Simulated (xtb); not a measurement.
# CHI3 (iodoform) at GFN2-xTB

Aim: the vertical singlet–triplet gap of CHI3 (iodoform) at GFN2-xTB, from 2 runs. 

Program for the calculation: xtb 6.7.1.

9 further runs of the same task are left out: 9 set aside as unsound or not needed.

## (1) Starting point

The species is CHI3 (5 atoms), meant as a singlet with charge 0. As SMILES, `IC(I)I`. The coordinates come from a GFN2-xTB relaxation.

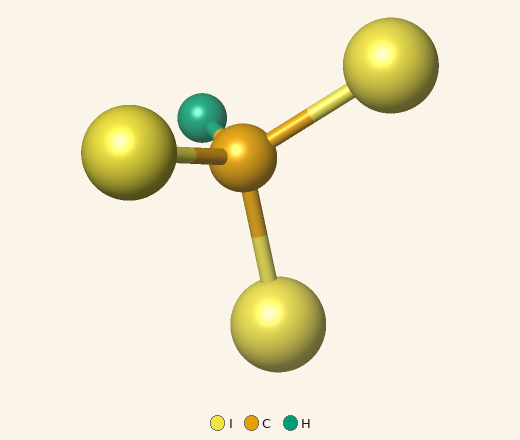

Viewed from a chosen angle; iodine yellow, carbon amber, hydrogen teal.

## (2) Energy and forces at GFN2-xTB

coord reads:

```
$coord angs
    -0.7006800     1.3822700     1.4383500  I
     0.0720100     0.0924200    -0.1050800  C
     1.5620300    -1.2677100     0.6518500  I
    -1.5012600    -0.9374400    -1.1573700  I
     0.5678900     0.7304600    -0.8277500  H
$end
```

The run is started by

```console
$ xtb coord --grad -c 0 | tee xtb.out
```

The program printed, shortened:

```text
* xtb version 6.7.1
[...]
          :  # basis functions                  35          :
[...]
          :  # electrons                        26          :
[...]
          :  Hamiltonian                  GFN2-xTB          :
[...]
          :  net charge                          0          :
          :  unpaired electrons                  0          :
[...]
   *** convergence criteria satisfied after 12 iterations ***
[...]
         ::                     SUMMARY                     ::
         :::::::::::::::::::::::::::::::::::::::::::::::::::::
         :: total energy             -14.051921563209 Eh    ::
         :: gradient norm              0.000109338223 Eh/a0 ::
         :: HOMO-LUMO gap              3.046116230316 eV    ::
         ::.................................................::
         :: SCC energy               -14.088201620768 Eh    ::
         :: -> isotropic ES            0.003768707999 Eh    ::
         :: -> anisotropic ES          0.005327604933 Eh    ::
         :: -> anisotropic XC          0.000807377369 Eh    ::
         :: -> dispersion             -0.006153288886 Eh    ::
         :: repulsion energy           0.036280057559 Eh    ::
         :: add. restraining           0.000000000000 Eh    ::
         :: total charge               0.000000000000 e     ::
         :::::::::::::::::::::::::::::::::::::::::::::::::::::
[...]
        13        2.0000           -0.4352465             -11.8437 (HOMO)
        14                         -0.3233038              -8.7975 (LUMO)
[...]
     #   Z          covCN         q      C6AA      α(0)
     1  53 I        1.821    -0.053   375.821    33.465
     2   6 C        3.791     0.083    19.210     6.242
     3  53 I        1.820    -0.053   375.821    33.465
     4  53 I        1.820    -0.053   375.820    33.465
     5   1 H        0.949     0.075     2.028     2.226
[...]
     #   Z sym  total        # sym  WBO       # sym  WBO       # sym  WBO
 ---------------------------------------------------------------------------
     1  53 I    1.104 --     2 C    0.994
     2   6 C    3.959 --     4 I    0.994     3 I    0.994     1 I    0.994
                             5 H    0.976
     3  53 I    1.104 --     2 C    0.994
     4  53 I    1.104 --     2 C    0.994
     5   1 H    0.994 --     2 C    0.976
 ---------------------------------------------------------------------------
[...]
molecular dipole:
                 x           y           z       tot (Debye)
 q only:        0.156       0.200      -0.227
   full:        0.357       0.458      -0.520       1.981
molecular quadrupole (traceless):
[...]
          | TOTAL ENERGY              -14.051921563209 Eh   |
          | GRADIENT NORM               0.000109338223 Eh/α |
          | HOMO-LUMO GAP               3.046116230316 eV   |
           -------------------------------------------------
[...]
```

Standard error:

```text
normal termination of xtb
```

Run time: 0.034 s. Hardware: 1 thread of Intel Xeon Platinum 8375C at 2.90GHz (Ice Lake), shared host.

## (3) The triplet at the same level

.CHRG reads:

```
0
```

.UHF reads:

```
2
```

coord reads:

```
$coord
     -1.324093301003      2.612111730286      2.718087571355  i
      0.136079178234      0.174648488438     -0.198572421176  c
      2.951808898449     -2.395624705449      1.231817974337  i
     -2.836970241856     -1.771504858269     -2.187112324858  i
      1.073156568914      1.380369344994     -1.564220799659  h
$end
```

The run is started by

```console
$ xtb coord --grad --gfn 2 --json > out.txt
```

The program printed, shortened:

```text
* xtb version 6.7.1
[...]
          :  # basis functions                  35          :
[...]
          :  # electrons                        26          :
[...]
          :  Hamiltonian                  GFN2-xTB          :
[...]
          :  net charge                          0          :
          :  unpaired electrons                  2          :
[...]
   *** convergence criteria satisfied after 26 iterations ***
[...]
         ::                     SUMMARY                     ::
         :::::::::::::::::::::::::::::::::::::::::::::::::::::
         :: total energy             -13.935567950200 Eh    ::
         :: gradient norm              0.069199704088 Eh/a0 ::
         :: HOMO-LUMO gap              1.835511925535 eV    ::
         ::.................................................::
         :: SCC energy               -13.971848007758 Eh    ::
         :: -> isotropic ES           -0.000447331137 Eh    ::
         :: -> anisotropic ES          0.003068039799 Eh    ::
         :: -> anisotropic XC         -0.005305421709 Eh    ::
         :: -> dispersion             -0.006227780772 Eh    ::
         :: repulsion energy           0.036280057558 Eh    ::
         :: add. restraining           0.000000000000 Eh    ::
         :: total charge               0.000000000000 e     ::
         :::::::::::::::::::::::::::::::::::::::::::::::::::::
[...]
        14        1.0000           -0.3138689              -8.5408 (HOMO)
        15                         -0.2464151              -6.7053 (LUMO)
[...]
     #   Z          covCN         q      C6AA      α(0)
     1  53 i        1.821    -0.014   372.951    33.337
     2   6 c        3.791    -0.014    20.835     6.501
     3  53 i        1.820    -0.014   372.957    33.338
     4  53 i        1.820    -0.014   372.956    33.337
     5   1 h        0.949     0.056     2.248     2.344
[...]
molecular dipole:
                 x           y           z       tot (Debye)
 q only:        0.074       0.096      -0.109
   full:        0.403       0.519      -0.588       2.241
molecular quadrupole (traceless):
[...]
          | TOTAL ENERGY              -13.935567950200 Eh   |
          | GRADIENT NORM               0.069199704088 Eh/α |
          | HOMO-LUMO GAP               1.835511925535 eV   |
           -------------------------------------------------
[...]
```

Standard error:

```text
normal termination of xtb
```

Run time: 0.042 s. Hardware: 1 thread of Intel Xeon Platinum 8375C at 2.90GHz (Ice Lake), shared host.

## (4) Summary of results

At GFN2-xTB:

| quantity | value |
| --- | --- |
| singlet: total energy | -14.05192 Eh |
| singlet: dipole moment | 1.98 D |
| singlet: HOMO energy | -11.84 eV |
| singlet: LUMO energy | -8.80 eV |
| singlet: HOMO–LUMO gap | 3.05 eV |
| singlet: dispersion energy | -16.16 kJ/mol |
| singlet: largest force on an atom | 0.004 eV/Å |
| singlet: mean polarisability (D4 model) | 108.9 bohr³ |
| triplet: total energy | -13.93557 Eh |
| triplet: dipole moment | 2.24 D |
| triplet: HOMO energy (partly filled) | -8.54 eV |
| triplet: LUMO energy | -6.71 eV |
| triplet: dispersion energy | -16.35 kJ/mol |
| triplet: largest force on an atom | 1.993 eV/Å |
| triplet: mean polarisability (D4 model) | 108.9 bohr³ |
| vertical energy of the triplet above the singlet | 3.166 eV |

In words: The method runs without spin polarisation, so open shells lack the exchange term that lowers high spin: such gaps come out too high and can have the wrong sign. At this shape the triplet lies 3.17 eV (305 kJ/mol) above the singlet. Mulliken charges (singlet) run from -0.05 on I3 to +0.08 on C2.
